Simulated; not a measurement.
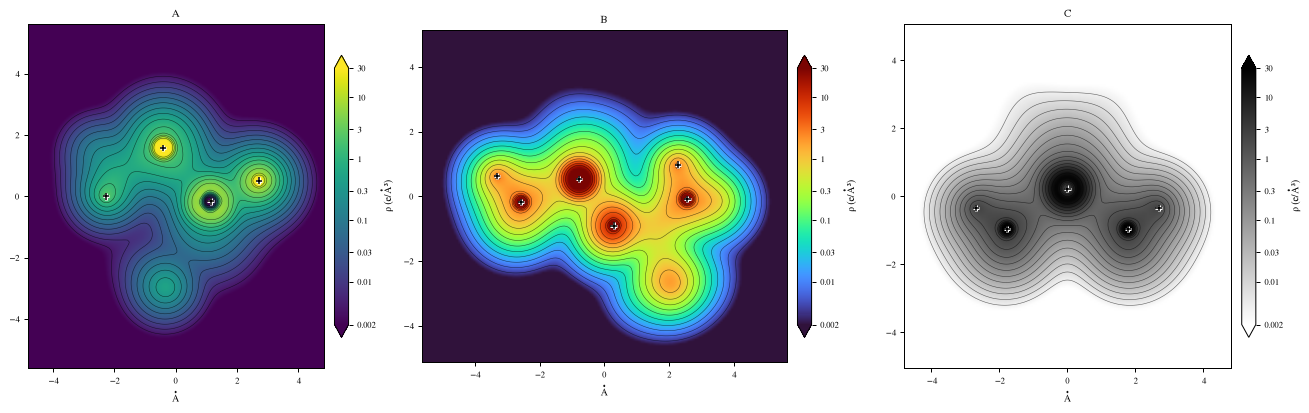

The electron density of 3 systems, each on a plane through atoms (crosses mark nuclei in the plane).

Computed with RKS PBE0-D4/def2-TZVP.

System 1: C₅H₁₅NSn, the plane of atoms C15, Sn1 and C19. Geometry: PBE0-D4/def2-SVP; core potentials replace the inner electrons of Sn.

| atom | x (Å) | y (Å) | z (Å) |
| --- | --- | --- | --- |
| Sn | -0.0578 | 0.0035 | -0.7651 |
| N | -0.2910 | 0.0147 | 1.2783 |
| C | 0.0803 | 1.1928 | 2.0114 |
| C | -0.0719 | -1.2002 | 2.0134 |
| H | -0.4877 | 1.2619 | 2.9613 |
| H | -0.1517 | 2.1053 | 1.4372 |
| H | 1.1595 | 1.2397 | 2.2866 |
| H | -0.4143 | -2.0772 | 1.4396 |
| H | 0.9924 | -1.3814 | 2.2925 |
| H | -0.6471 | -1.1964 | 2.9617 |
| C | 2.0275 | -0.0687 | -1.3228 |
| H | 2.4929 | -0.9890 | -0.9414 |
| H | 2.5630 | 0.7968 | -0.9066 |
| H | 2.1298 | -0.0509 | -2.4182 |
| C | -0.9687 | 1.8257 | -1.4501 |
| H | -1.0927 | 1.7999 | -2.5430 |
| H | -0.3484 | 2.6964 | -1.1917 |
| H | -1.9578 | 1.9428 | -0.9834 |
| C | -1.0988 | -1.7482 | -1.4481 |
| H | -1.2335 | -1.7063 | -2.5388 |
| H | -2.0881 | -1.8011 | -0.9712 |
| H | -0.5358 | -2.6600 | -1.2018 |

System 2: C₅H₁₄GeO, the plane of atoms Ge1, C3 and H4. Geometry: PBE0-D4/def2-SVP.

```csv
atom,x (Å),y (Å),z (Å)
Ge,0.9255,1.0523,0.0886
H,1.1219,1.0597,1.6263
C,2.6092,1.1160,-0.8748
H,3.1263,2.0712,-0.7000
H,2.4201,1.0108,-1.9533
H,3.2642,0.2936,-0.5544
C,-0.2703,2.4796,-0.4813
H,0.1920,3.4633,-0.3081
H,-1.2247,2.4406,0.0626
H,-0.4779,2.3754,-1.5565
O,0.2100,-0.5310,-0.3465
C,-0.5385,-1.3113,0.5557
C,-0.6594,-2.7008,-0.0422
C,-1.8988,-0.6898,0.8393
H,0.0067,-1.3958,1.5204
H,-1.2032,-2.6527,-0.9985
H,-1.1963,-3.3833,0.6337
H,0.3398,-3.1145,-0.2411
H,-1.7947,0.2952,1.3216
H,-2.4552,-0.5532,-0.1015
H,-2.4969,-1.3254,1.5101
```

System 3: C₂H₆O₂S₂W, the plane of atoms O2, W1 and S4. Geometry: r2SCAN-D4/def2-SVP; core potentials replace the inner electrons of W.

```
atom    x (Å)    y (Å)    z (Å)
   W  -0.0486  -0.8014   1.4823
   O  -0.3230  -1.5716   2.9912
   O   1.6129  -0.8038   1.0294
   S  -0.7088   1.4310   1.6787
   C   0.2850   2.2225   0.3486
   H   1.3531   2.0113   0.4942
   H   0.1043   3.3028   0.4286
   H  -0.0362   1.8818  -0.6450
   S  -1.2305  -1.9984  -0.1387
   C  -0.3707  -1.4830  -1.6807
   H  -0.6789  -0.4707  -1.9761
   H  -0.6785  -2.1918  -2.4613
   H   0.7199  -1.5287  -1.5511
```

> Which map belongs to which system?

Panel A is system 3, C₂H₆O₂S₂W: the plane holds W, O, S and H. W–O (1.72 Å): the density is about 1.8 e/Å³ at the midpoint. Panel B is system 2, C₅H₁₄GeO: the plane holds Ge, C, H and O. Ge–O (1.79 Å): ρ at the midpoint is about 0.96 e/Å³. Panel C is system 1, C₅H₁₅NSn: the plane holds Sn, C and H. C–Sn (2.15 Å): ρ at the midpoint is about 0.71 e/Å³.

Run times: 3 timed runs behind this (PBE0-D4/def2-TZVP single point; inputs of 13 to 22 atoms) took 2.4 to 14 s of wall time each, on one NVIDIA H100 GPU, with 2 threads of AMD EPYC 7R13. Launch command of the longest: `dft run in.yaml --threads 2 --pin off --events-out ev --progress --plain --max-ram 32768MiB --backend cuda --devices 0, --max-vram 18GiB`. The hosts and some GPUs were shared, so the times are rough. The program was a development build.
